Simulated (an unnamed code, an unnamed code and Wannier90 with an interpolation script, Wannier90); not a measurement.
## BAs (F-43m): what limits a Wannier interpolation of GW

Aim: vary the Wannier model and the GW settings for BAs (F-43m) and see what the interpolated bands lose.

Program: Wannier90 4.0.3. Level of theory: maximally localised Wannier functions from the overlaps of LDA states (plane waves, PAW). Results are calculated unless marked as measured.

## (1) Starting point

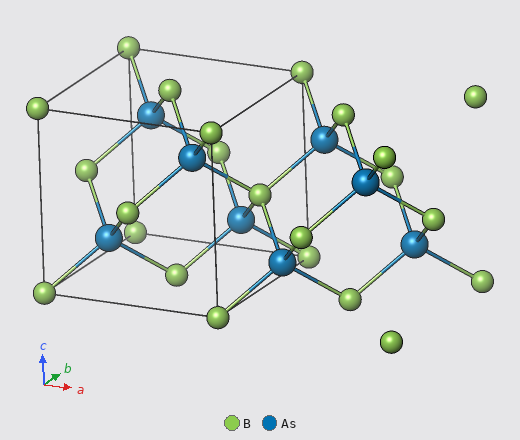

The starting structure, seen slightly off an axis (boron green, arsenic blue). 2×1×1 cells are drawn. This picture shows the conventional cell, with its axes. Bonds to atoms that aren't drawn are left out. Some periodic images of atoms are drawn too.

The cell and positions come from the Crystallography Open Database and are kept as given unless a step says otherwise.

## (2) Wannier model on 16×16×16, by Wannier90

Localised functions give a small Hamiltonian that interpolates between mesh points at no cost.

The input, w.win:

```
num_iter = 1200
conv_tol = 1.0e-8
conv_window = 5
dis_num_iter = 4000
dis_conv_tol = 1.0e-8
dis_mix_ratio = 0.7
write_hr = true
use_ws_distance = false
num_print_cycles = 50
! dft wannier90 interface
! projections by site (counted from 0) and shell: 1 4P, 0 2S, 0 2P
! states of the run's bands (counted from 1): 1-16
num_bands = 16
num_wann  = 7
dis_win_min = 1.95
dis_win_max = 23.09
dis_froz_min = 1.95
dis_froz_max = 14.97
guiding_centres = true

begin unit_cell_cart
Ang
                      0.0                   2.3885                   2.3885
                   2.3885                      0.0                   2.3885
                   2.3885                   2.3885                      0.0
end unit_cell_cart

begin atoms_frac
B                        0.0                      0.0                      0.0
As                      0.75                     0.75                     0.75
end atoms_frac

mp_grid = 16 16 16

[... the mesh's points ...]
```

Command:

```bash
> OMP_NUM_THREADS=1 mpirun -n 8 wannier90.x w > wannier90.x.log
```

Numbers of over 12 decimals in the logs are rounded to 6 here.

What it wrote:

```text
TEM
                                    ------

                              Lattice Vectors (Ang)
                    a_1     0.000000   2.388500   2.388500
                    a_2     2.388500   0.000000   2.388500
                    a_3     2.388500   2.388500   0.000000

                   Unit Cell Volume:      27.25246  (Ang^3)

                        Reciprocal-Space Vectors (Ang^-1)
                    b_1    -1.315299   1.315299   1.315299
                    b_2     1.315299  -1.315299   1.315299
                    b_3     1.315299   1.315299  -1.315299

 *----------------------------------------------------------------------------*
 |   Site       Fractional Coordinate          Cartesian Coordinate (Ang)     |
 +----------------------------------------------------------------------------+
 | b    1   0.00000   0.00000   0.00000   |    0.00000   0.00000   0.00000    |
 | as   1   0.75000   0.75000   0.75000   |    3.58275   3.58275   3.58275    |
 *----------------------------------------------------------------------------*
                                ------------
                                K-POINT GRID
                                ------------

             Grid size = 16 x 16 x 16      Total points = 4096

 *---------------------------------- MAIN ------------------------------------*
 |  Number of Wannier Functions               :                 7             |
 |  Number of Objective Wannier Functions     :                 7             |
 |  Number of input Bloch states              :                16             |
 |  Output verbosity (1=low, 5=high)          :                 1             |
 |  Timing Level (1=low, 5=high)              :                 1             |
 |  Optimisation (0=memory, 3=speed)          :                 3             |
 |  Length Unit                               :               Ang             |
 |  Post-processing setup (write *.nnkp)      :                 F             |
 |  Using Gamma-only branch of algorithms     :                 F             |
 *----------------------------------------------------------------------------*
 *------------------------------- WANNIERISE ---------------------------------*
 |  Total number of iterations                :              1200             |
 |  Number of CG steps before reset           :                 5             |
 |  Trial step length for line search         :             2.000             |
 |  Convergence tolerence                     :         0.100E-07             |
 |  Convergence window                        :                 5             |
 |  Iterations between writing output         :                50             |
 |  Iterations between backing up to disk     :               100             |
 |  Write r^2_nm to file                      :                 F             |
[...]
Sum of centres and spreads ( 10.748250, 10.748250, 10.748250 )    19.79368169

      0     0.198E+02     0.0000000000       19.7936816880       3.40  <-- CONV
        O_D=      0.1301545 O_OD=      5.1512228 O_TOT=     19.7936817 <-- SPRD
 ------------------------------------------------------------------------------
 Cycle:      1
[...]
Sum of centres and spreads ( 10.748250, 10.748250, 10.748250 )    19.58801245

      1    -0.206E+00     0.1489531474       19.5880124548       3.45  <-- CONV
        O_D=      0.1156212 O_OD=      4.9600869 O_TOT=     19.5880125 <-- SPRD
 Delta: O_D= -0.1453329E-01 O_OD= -0.1911359E+00 O_TOT= -0.2056692E+00 <-- DLTA
 ------------------------------------------------------------------------------
 Cycle:     50
[...]
Sum of centres and spreads ( 10.748250, 10.748250, 10.748250 )    18.77179484

     50    -0.367E-04     0.0022525910       18.7717948401       5.35  <-- CONV
        O_D=      0.1700733 O_OD=      4.0894172 O_TOT=     18.7717948 <-- SPRD
 Delta: O_D=  0.6366872E-04 O_OD= -0.1003206E-03 O_TOT= -0.3665188E-04 <-- DLTA
 ------------------------------------------------------------------------------
 Cycle:    100
[...]
Sum of centres and spreads ( 10.748250, 10.748250, 10.748250 )    18.77156167

    100    -0.139E-07     0.0001204494       18.7715616722       7.22  <-- CONV
        O_D=      0.1717568 O_OD=      4.0875006 O_TOT=     18.7715617 <-- SPRD
 Delta: O_D=  0.2991820E-06 O_OD= -0.3130829E-06 O_TOT= -0.1390084E-07 <-- DLTA
 ------------------------------------------------------------------------------

             <<<     Delta < 1.000E-08  over  5 iterations     >>>
             <<< Wannierisation convergence criteria satisfied >>>

 Final State
[...]
WF centre and spread    6  ( -0.000000, -0.000000, -0.000000 )     2.58500974
  WF centre and spread    7  ( -0.000000,  0.000000, -0.000000 )     2.58500974
  Sum of centres and spreads ( 10.748250, 10.748250, 10.748250 )    18.77156139

         Spreads (Ang^2)       Omega I      =    14.512304317
        ================       Omega D      =     0.171776657
                               Omega OD     =     4.087480418
    Final Spread (Ang^2)       Omega Total  =    18.771561393
 ------------------------------------------------------------------------------

 Writing checkpoint file w.chk... done

 *---------------------------------------------------------------------------*
 |                               PLOTTING                                    |
 *---------------------------------------------------------------------------*

 All done: wannier90 exiting
```

Numbers from this step:

```yaml
gauge_invariant_spread: 14.51 Å²
diagonal_spread: 0.1718 Å²
off_diagonal_spread: 4.087 Å²
total_spread: 18.77 Å²
disentanglement_steps: 207
r_m_s_interpolation_error: 0.004680 eV
r_m_s_error_near_the_gap: 0.006616 eV
```

Near the gap the model misses directly solved bands by 6.6 meV r.m.s. and by 45 meV at most in the window tested. This tests the starting bands, not the corrections carried with them.

## (3) Wannier model on 16×16×16, by the program's own minimiser

This step: maximally localised Wannier functions, LDA, plane waves, PAW.

The input, input.yaml:

```yaml
crystal:
  lattice:
    - [0.0, 2.3885, 2.3885]
    - [2.3885, 0.0, 2.3885]
    - [2.3885, 2.3885, 0.0]
  atoms:
    - { symbol: B, position: [0.0, 0.0, 0.0] }
    - { symbol: As, position: [0.75, 0.75, 0.75] }
kpoints:
  mp_grid: { grid: [8, 8, 8] }
hamiltonian:
  xc: lda
scf:
  occupations: { method: fixed }
  n_extra_bands: 30
output:
  wannier:
    kmesh: [16, 16, 16]
    projections:
      - { species: As, l: p, shell: 4 }
      - { species: B, l: s, shell: 2 }
      - { species: B, l: p, shell: 2 }
    minimise: true
    write_hr: true
    seedname: w
    conv_tol: 1.0e-06
    max_iter: 20000
    stability_check: false
    disentanglement:
      window: [1.95, 23.09]
      frozen_window: [1.95, 14.97]
      conv_tol: 1.0e-08
```

Command:

```bash
> dft run input.yaml --threads 12 --pin off --max-ram 22118MiB --backend cpu --events-out ev --progress --plain --runs-dir out
```

What it wrote:

```text
scf.n_extra_bands = 30 over 9 filled bands (N_el = 18.0): the run solves 39 bands
Engine: dft, aarch64-unknown-linux-gnu
Pseudopotentials: kind: paw
Pseudopotential: B, paw, valence charge 3, recommended cutoff 420 eV (normal), B.paw
Pseudopotential: As, paw, valence charge 15, recommended cutoff 420 eV (normal), As.paw
Functional definition: SPW92
  exchange = slater_x
  correlation = pw_c
Crystal: 2 atoms, lattice volume = 27.252 Å³
Basis set: ecut = 420 eV, 531 PW (Γ)
Bands: 39, of which v1, the nominal top of the filled ones, is band 9 counted from 1 (8 counted from 0)
Symmetry: 24 space group operations
Space group: F-43m (ITA 216), of the structure as read, at distance tolerance 3.0e-5 Å
k-points: 29 of 512 (time reversal used)
Non-local potential: B, projectors of the file, l = 0: 2, l = 1: 2, l = 2: 1
Non-local potential: As, projectors of the file, l = 0: 2, l = 1: 2, l = 2: 3, l = 3: 1
PAW form: soft (Blöchl's): semilocal exchange-correlation on the pseudo side does not see the compensation charge
PAW frozen core: B, regenerated for the run's functional, and the local potential with it (the file was generated under x = pbe(κ = 0.804, μ = 0.219515), c = pbe(β = 0.066725))
PAW frozen core: As, regenerated for the run's functional, and the local potential with it (the file was generated under x = pbe(κ = 0.804, μ = 0.219515), c = pbe(β = 0.066725))
PAW one-centre angular grid: B, 110 points (default); XC on 64 Gauss nodes
PAW one-centre angular grid: As, 590 points (default); XC on 64 Gauss nodes
[...]
SCF 1 converged in 6 iterations: F = -4923.516982 eV  dr2 = 2.34e-9
[...]
NSCF: frozen V_eff on 148 k-points
the Wannier pass solved 148 of the 4096 points of its mesh, and has the states at the others by symmetry: states obtained by the crystal's operations at points that were solved too leave a residual of 5.22e-13 eV (read by the count's bands and the next), within 5.56e-6 eV
SCF converged after 6 iterations
Free energy (F): -4923.516982 eV
Harris-Foulkes:  -4923.516982 eV  (|F-HF|=7.73e-10)
Internal energy: -4923.516982 eV  (E = F + TS)
E sigma→0 (E₀):  -4923.516982 eV
Fermi energy:    10.841511 eV
--- Per-component energies (eV) ---
  E_band       = -216.226069
  E_kinetic    = 152.620833
  E_local      = -1703.062560  (includes V_loc(G=0)·N_el)
  E_nonlocal   = -651.996130
  E_hartree    = 941.459882
  E_xc         = -111.065603
  E_vxc        = -117.900402  (∫ρ·V_xc dr)
  E_paw        = -1827.819480  (= ΣΔE_a)
  E_vpaw       = 221.191762  (= ΣTr[D̂ρ^β])
  E_aug_tail   = 0.000008  (compensation charges beyond the density's cutoff)
  E_ewald      = -1725.774997
  E_core_change = 2.121064  (= ΣΔE_core)
  E_smearing   = -0.000000  (= −TS)
  E_closure    = -0.000000  (closes the sum)
  Σ components = -4923.516982   (vs F -4923.516982, Δ=0.00e0)
--- Band table (eV; the first three rows and the last of 29) ---
  k-point 0: bands = [... 5 lower, -4.5503, 10.8415, 10.8415, 10.8415, 14.0943, 14.0943, 14.0943, 15.4883, ... 26 higher]
  k-point 1: bands = [... 5 lower, -4.2952, 8.8845, 10.4044, 10.4044, 14.1948, 14.6690, 14.6690, 16.7611, ... 26 higher]
  k-point 2: bands = [... 5 lower, -3.5532, 5.9213, 9.6964, 9.6964, 13.8744, 15.4668, 15.4668, 18.6497, ... 26 higher]
  k-point 28: bands = [... 5 lower, -0.2758, 2.9178, 5.3445, 5.6415, 16.0407, 16.6952, 17.5480, 17.8900, ... 26 higher]
Wannier search: line search 1 of at most 20000: gauge-dependent spread (as the search counts it) 5.0766498 Å², largest recent change 2.1e-1 Å² against conv_tol 1.0e-6 Å², 0 stops escaped
```

Wall time 10 s (12 threads); peak memory 2.1 GiB.

Numbers from this step:

```
gauge-invariant spread     : 14.51 Å²
diagonal spread            : 0.1717 Å²
off-diagonal spread        : 4.088 Å²
total spread               : 18.77 Å²
least projectability       : 0.1279
localisation steps         : 83
disentanglement steps      : 159
r.m.s. interpolation error : 0.004684 eV
r.m.s. error near the gap  : 0.006622 eV
```

Near the gap the model misses directly solved bands by 6.6 meV r.m.s. and by 45 meV at most in the window tested. This tests the starting bands, not the corrections carried with them.

Frozen up to 4.13 eV; above it the model need not follow the bands. The electronic bands at the labelled points (eV, zero at the valence-band top; v1 is the highest filled band, c1 the lowest empty one):

| point | v3 | v2 | v1 | c1 | c2 | c3 | c4 |
| --- | --- | --- | --- | --- | --- | --- | --- |
| Γ | 0.00 | 0.00 | 0.00 | 3.25 | 3.25 | 3.25 | 4.74 |
| X | -8.41 | -4.07 | -4.07 | 1.34 | 1.43 | 11.25 | 11.25 |
| U | -8.03 | -5.96 | -3.48 | 1.99 | 5.67 | 9.15 | 9.85 |
| jump to K | -8.03 | -5.96 | -3.48 | 1.99 | 5.67 | 9.15 | 9.85 |
| Γ | 0.00 | 0.00 | 0.00 | 3.25 | 3.25 | 3.25 | 4.74 |
| L | -8.74 | -1.81 | -1.81 | 2.67 | 4.76 | 4.76 | 8.72 |
| W | -7.92 | -5.50 | -5.20 | 5.20 | 5.85 | 7.05 | 8.29 |
| X | -8.41 | -4.07 | -4.07 | 1.34 | 1.43 | 11.25 | 11.25 |

The same for Kohn-Sham, solved directly:

| point | v3 | v2 | v1 | c1 | c2 | c3 | c4 |
| --- | --- | --- | --- | --- | --- | --- | --- |
| Γ | 0.00 | 0.00 | 0.00 | 3.25 | 3.25 | 3.25 | 4.65 |
| X | -8.41 | -4.07 | -4.07 | 1.34 | 1.43 | 11.25 | 11.25 |
| U | -8.03 | -5.96 | -3.48 | 1.99 | 5.48 | 9.15 | 9.66 |
| K | -8.03 | -5.96 | -3.48 | 1.99 | 5.48 | 9.15 | 9.66 |
| Γ | 0.00 | 0.00 | 0.00 | 3.25 | 3.25 | 3.25 | 4.65 |
| L | -8.74 | -1.81 | -1.81 | 2.67 | 4.76 | 4.76 | 8.72 |
| W | -7.92 | -5.50 | -5.20 | 5.20 | 5.85 | 6.71 | 7.05 |
| X | -8.41 | -4.07 | -4.07 | 1.34 | 1.43 | 11.25 | 11.25 |

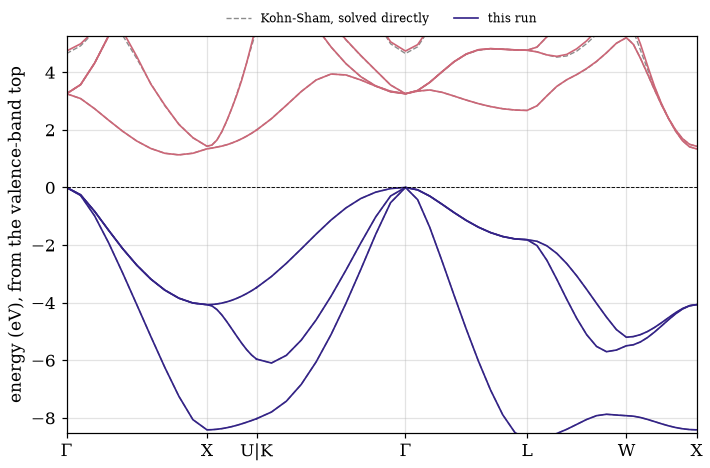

Electronic bands along the path; lines of filled and empty bands in two colours; dashed: Kohn-Sham, solved directly.

## (4) Wannier model on 8×8×8, by Wannier90

This step: maximally localised Wannier functions from the overlaps of LDA states (plane waves, PAW).

Changes to w.win since step 2:

```diff
@@ -32,3 +32,3 @@
 
-mp_grid = 16 16 16
+mp_grid = 8 8 8
```

Command:

```bash
> OMP_NUM_THREADS=1 mpirun -n 8 wannier90.x w > wannier90.x.log
```

What it wrote:

```text
[banner, memory and clock lines left out]
TEM
                                    ------

                              Lattice Vectors (Ang)
                    a_1     0.000000   2.388500   2.388500
                    a_2     2.388500   0.000000   2.388500
                    a_3     2.388500   2.388500   0.000000

                   Unit Cell Volume:      27.25246  (Ang^3)

                        Reciprocal-Space Vectors (Ang^-1)
                    b_1    -1.315299   1.315299   1.315299
                    b_2     1.315299  -1.315299   1.315299
                    b_3     1.315299   1.315299  -1.315299

 *----------------------------------------------------------------------------*
 |   Site       Fractional Coordinate          Cartesian Coordinate (Ang)     |
 +----------------------------------------------------------------------------+
 | b    1   0.00000   0.00000   0.00000   |    0.00000   0.00000   0.00000    |
 | as   1   0.75000   0.75000   0.75000   |    3.58275   3.58275   3.58275    |
 *----------------------------------------------------------------------------*
                                ------------
                                K-POINT GRID
                                ------------

             Grid size =  8 x  8 x  8      Total points =  512

 *---------------------------------- MAIN ------------------------------------*
 |  Number of Wannier Functions               :                 7             |
 |  Number of Objective Wannier Functions     :                 7             |
 |  Number of input Bloch states              :                16             |
 |  Output verbosity (1=low, 5=high)          :                 1             |
 |  Timing Level (1=low, 5=high)              :                 1             |
[...]
Sum of centres and spreads ( 10.748250, 10.748250, 10.748250 )    17.76033191

      1    -0.435E+00     0.3052756148       17.7603319064       0.15  <-- CONV
        O_D=      0.0906591 O_OD=      4.4857184 O_TOT=     17.7603319 <-- SPRD
 Delta: O_D= -0.2282693E-01 O_OD= -0.4123381E+00 O_TOT= -0.4351650E+00 <-- DLTA

             <<<     Delta < 1.000E-08  over  5 iterations     >>>
             <<< Wannierisation convergence criteria satisfied >>>

 Final State
[...]
WF centre and spread    6  (  0.000000,  0.000000,  0.000000 )     2.37075418
  WF centre and spread    7  ( -0.000000, -0.000000,  0.000000 )     2.37075418
  Sum of centres and spreads ( 10.748250, 10.748250, 10.748250 )    17.35339417

         Spreads (Ang^2)       Omega I      =    13.183954437
        ================       Omega D      =     0.141237764
                               Omega OD     =     4.028201970
    Final Spread (Ang^2)       Omega Total  =    17.353394171

 Writing checkpoint file w.chk... done

 *---------------------------------------------------------------------------*
 |                               PLOTTING                                    |
 *---------------------------------------------------------------------------*

 All done: wannier90 exiting
```

Numbers from this step:

| Quantity | Value |
| --- | --- |
| gauge-invariant spread | 13.18 Å² |
| diagonal spread | 0.1412 Å² |
| off-diagonal spread | 4.028 Å² |
| total spread | 17.35 Å² |
| disentanglement steps | 74 |
| r.m.s. interpolation error | 0.02226 eV |
| r.m.s. error near the gap | 0.03097 eV |

Near the gap the model misses directly solved bands by 31.0 meV r.m.s. and by 282 meV at most in the window tested. This tests the starting bands, not the corrections carried with them.

Frozen up to 4.13 eV; above it the model need not follow the bands. Electronic bands along the path, in eV, zero at the valence-band top; v1 is the highest filled band, c1 the lowest empty one:

| point | v3 | v2 | v1 | c1 | c2 | c3 | c4 |
| --- | --- | --- | --- | --- | --- | --- | --- |
| Γ | 0.00 | 0.00 | 0.00 | 3.25 | 3.25 | 3.25 | 4.80 |
| X | -8.41 | -4.07 | -4.07 | 1.34 | 1.43 | 11.25 | 11.25 |
| U | -8.03 | -5.96 | -3.48 | 1.99 | 5.84 | 9.15 | 9.80 |
| jump to K | -8.03 | -5.96 | -3.48 | 1.99 | 5.84 | 9.15 | 9.80 |
| Γ | 0.00 | 0.00 | 0.00 | 3.25 | 3.25 | 3.25 | 4.80 |
| L | -8.74 | -1.81 | -1.81 | 2.67 | 4.76 | 4.76 | 8.72 |
| W | -7.92 | -5.50 | -5.20 | 5.20 | 5.85 | 7.05 | 7.97 |
| X | -8.41 | -4.07 | -4.07 | 1.34 | 1.43 | 11.25 | 11.25 |

The same for Kohn-Sham, solved directly:

(Unchanged from step 3.)

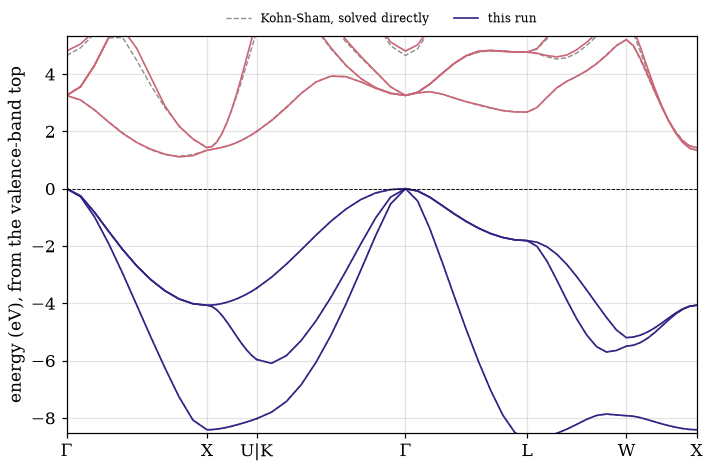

Electronic bands along the path; lines of filled and empty bands in two colours; dashed: Kohn-Sham, solved directly.

(Continued in part 2 of 2.)

[Paths, hosts, dates, memory and timing lines, banners, echoed tables and standing remarks are left out of the program output.]

[Logs are printed without paths, hosts, clocks, repeated set-up lines and the standing remarks that a program may print on its own settings, such as how far it seeks lower states.]

[Runs of the session that timed out or met a known fault of the program may be left out.]

[Hosts, paths, dates, database ids (printed as entryN), source tags and the programs' standing remarks are cut or masked in the printed files.]
